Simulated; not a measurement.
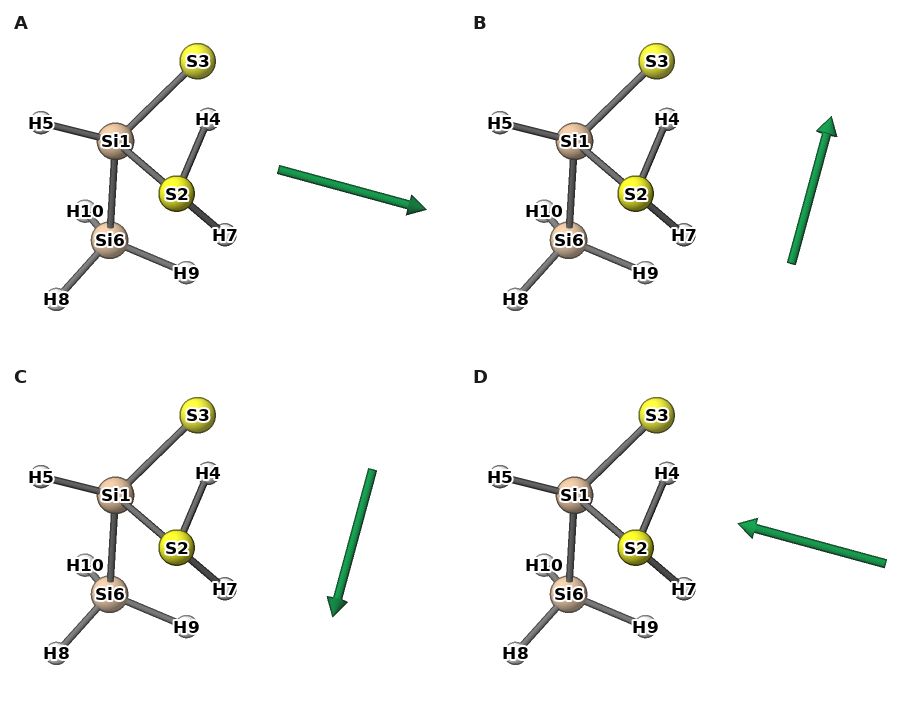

The same molecule four times, each with an arrow. Geometry: start. Method: RKS PBE0-D4/def2-SVP.

Which arrow points along the dipole moment, from the negative to the positive end?

Answer. C. The dipole moment is 2.85 D; it points from the side of S3 to the side of H8 (the outermost atoms at the two ends).

Time and hardware: the PBE0-D4/def2-SVP run behind this (10 atoms in its input) needed 42 s of wall time on 4 threads of Arm Neoverse V2. The host was shared with other jobs. The program was a development build.
